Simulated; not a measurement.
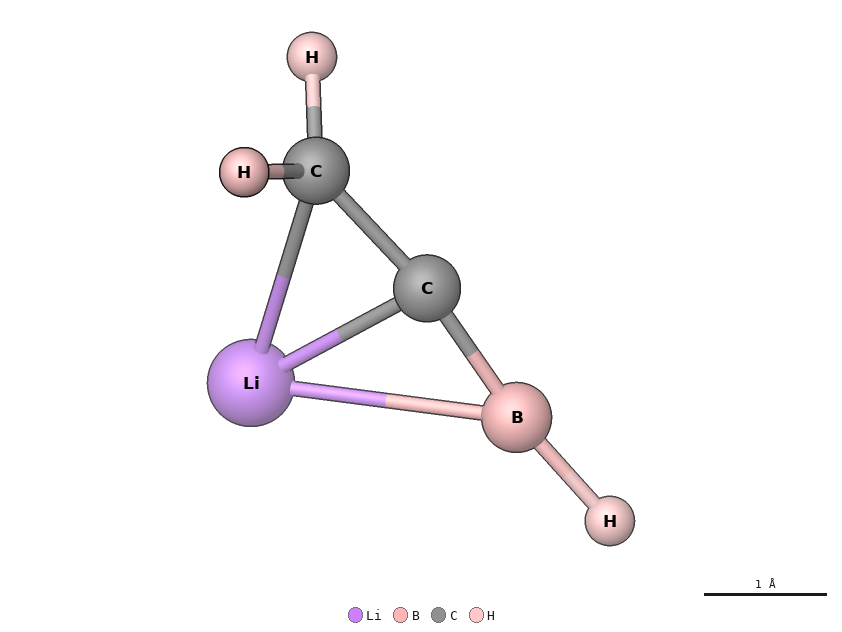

Atoms fade into the background with distance from the viewer. The species is neutral and a spin doublet. Computed geometry: PBE0-D4/def2-TZVP optimisation. No frequency run is at hand to confirm it as a minimum. Masses are those of the most abundant isotopes; constants are for the rigid equilibrium geometry.

Question: Classify the rotor and give the rotational constants (GHz).

Answer: An asymmetric top (Cs): A = 22.3, B = 8.76, C = 6.56 GHz. Ray's parameter κ is −0.72, nearer the prolate limit.

Time and hardware: the PBE0-D4/def2-TZVP run behind this (7 atoms in its input) took 21 s (wall time) on 2 threads of Intel Xeon Platinum 8223CL. The host was shared with other jobs. The program was a development build.
